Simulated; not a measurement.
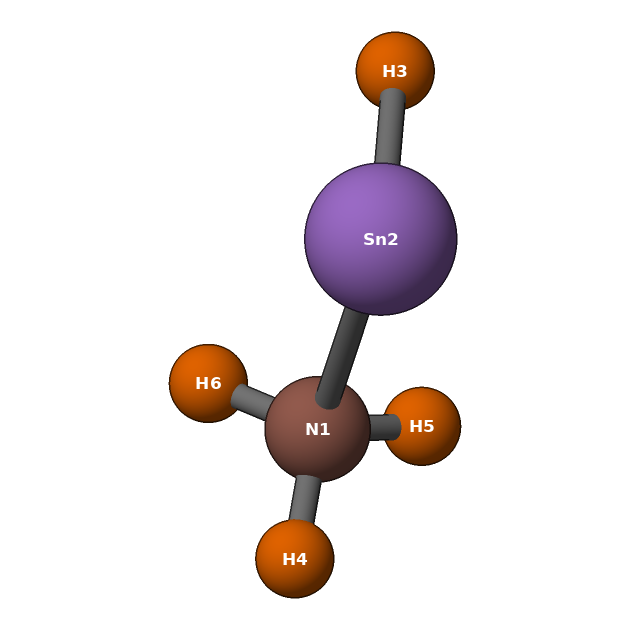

The questions are on Mulliken charges. The species is neutral and a spin doublet. Computed geometry: PBE-D4/def2-SVP optimisation. No frequency run is at hand to confirm it as a minimum. Properties computed with UKS PBE-D4/def2-SVP, core potentials on Sn.

List the Mulliken charges.

| atom | value (e) |
| --- | --- |
| N1 | −0.19 |
| Sn2 | −0.09 |
| H3 | −0.16 |
| H4 | 0.15 |
| H5 | 0.15 |
| H6 | 0.15 |

Mulliken values depend strongly on the basis set and can even reverse the polarity of a bond.

Time and hardware: the run behind this (6 atoms in its input) took 9 s on 2 threads of Arm Neoverse V2. The host was shared with other jobs. The program was a development build.
